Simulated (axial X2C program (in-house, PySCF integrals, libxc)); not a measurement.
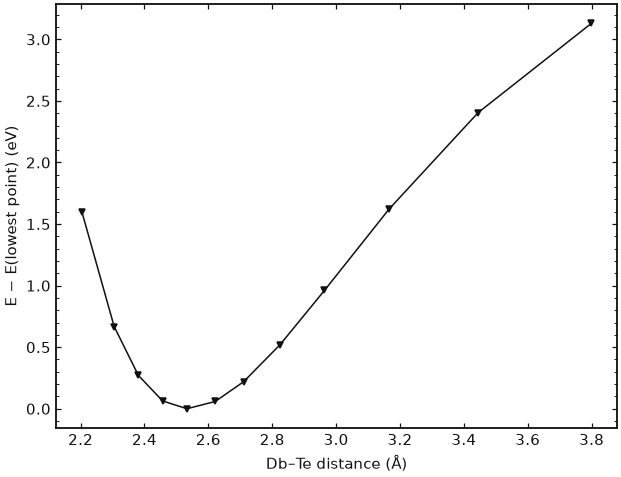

Fig. 1: Energy at 12 bond lengths, for one set of occupations held fixed; the line joins the points. A polynomial of degree 6 through 9 points gives rₑ = 2.536 Å, ωₑ = 237.6 cm⁻¹, ωₑxₑ = 0.33 cm⁻¹ and Bₑ = 0.02996 cm⁻¹. The minimum lies 4.30 eV below Db + Te, each computed as one determinant at the same level.

## Relativistic diatomic calculation for DbTe

System: DbTe, single determinant with M_S = 1/2 and |Λ| = 2.
Method: TPSS, spin-free X2C-1e, Db dyall-cv3z, Te dyall-cv3z (cores contracted) (axial X2C program (in-house, PySCF integrals, libxc)).

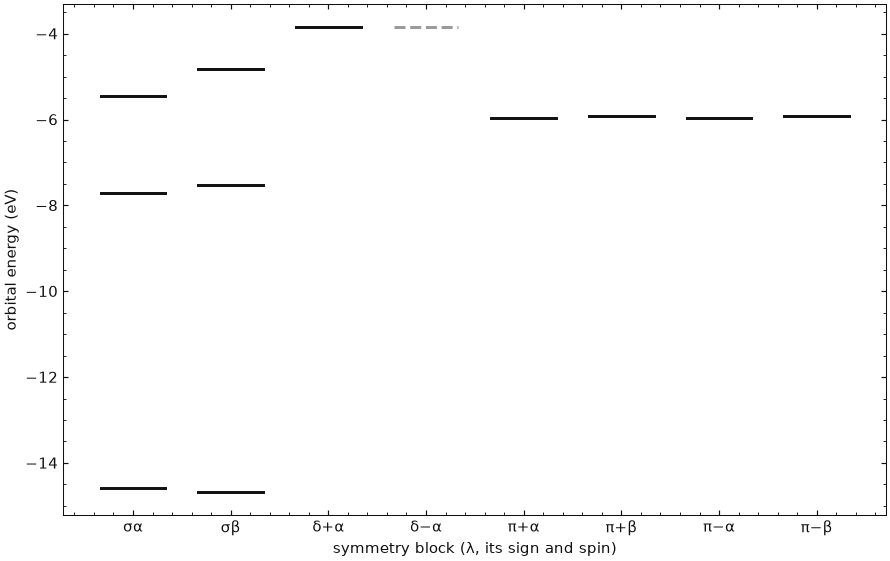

Fig. 2: Orbital energies near the frontier at 2.53 Å, filled (solid) and empty (dashed); a label such as π−α means λ = −1 and α spin. The highest filled orbital (δ+α; 99 % Db d) lies at −3.85 eV, the lowest empty one (δ−α; 99 % Db d) at −3.85 eV.

These pictures come from the run below.

### The input
```
{"zs": [105, 52], "q": 0, "bas": ["dyall-cv3z", "dyall-cv3z"], "levels": ["PBE0", "HF", "TPSS", "BP86", "r2SCAN"], "cc": true, "r0": 2.64, "thr": -1.0, "nmax": 140}
```

The line is the task of a batch: nuclear charges, charge, bases, the levels to run, a first guess of the distance and further settings. This report covers TPSS without spin-orbit coupling. The log is that of the reference distance 2.533 Å.

Launched within a batch (the task file carries these settings):
```bash
python <driver script> task.json out
```

### The program's output
```
spin-free X2C-1e  TPSS
basis functions 346  fitting functions 1584  grid points 5801
iter        total energy     max residual
   1     -46314.351265985     2.71e-01
   2     -46314.353014082     8.79e-03
   3     -46314.311209386     3.42e-02
   4     -46314.319529619     3.39e-02
   5     -46314.355974328     2.70e-03
   6     -46314.356040901     1.46e-03
   7     -46314.356117271     4.73e-04
   8     -46314.356121222     9.78e-05
   9     -46314.356121368     3.04e-05
  10     -46314.356121409     8.51e-06
  11     -46314.356121419     1.05e-05
  12     -46314.356121423     1.10e-06
  13     -46314.356121423     3.47e-07
converged
one-electron -64971.92470023  Coulomb 18321.71447046  exact exchange 0.00000000  xc functional -804.81212601  nuclear repulsion 1140.66623436
```

### The points of the curve

| R (Å) | E (hartree) | dipole (D; origin at the first atom, positive when the second is positive) | highest filled (eV) | lowest empty (eV) |
| --- | --- | --- | --- | --- |
| 2.204 | −46314.297257 | −2.48 | −3.44 | −3.44 |
| 2.305 | −46314.331577 | −2.69 | −3.55 | −3.55 |
| 2.381 | −46314.346197 | −2.87 | −3.65 | −3.65 |
| 2.457 | −46314.353801 | −3.06 | −3.75 | −3.75 |
| 2.533 | −46314.356121 | −3.26 | −3.85 | −3.85 |
| 2.622 | −46314.353942 | −3.50 | −3.97 | −3.97 |
| 2.710 | −46314.348060 | −3.74 | −4.09 | −4.09 |
| 2.824 | −46314.337021 | −4.03 | −4.22 | −4.22 |
| 2.964 | −46314.320795 | −4.31 | −4.37 | −4.37 |
| 3.166 | −46314.296483 | −4.48 | −4.49 | −4.49 |
| 3.445 | −46314.267720 | −4.43 | −4.53 | −4.53 |
| 3.800 | −46314.241084 | −4.33 | −4.48 | −4.48 |

### Key numbers

- outcome: converged
- bond length rₑ: 2.536 Å
- ωₑ: 237.6 cm⁻¹
- energy at the minimum: −46314.35613 hartree
- depth below the fragments: 4.30 eV
- largest ⟨S²⟩ along the curve: 1.96
- hardware: 2 threads of Intel Xeon (Sapphire Rapids), 64 GiB of memory available, shared host
- wall time: 39 s (CPU time 78 s)
- peak memory: 1.9 GiB

### Remarks

⟨S²⟩ reaches 1.96 where a pure state of this multiplicity has 0.75, so the determinant is spin-contaminated. Caveats: the highest filled and lowest empty levels coincide, as for a half-filled degenerate pair.
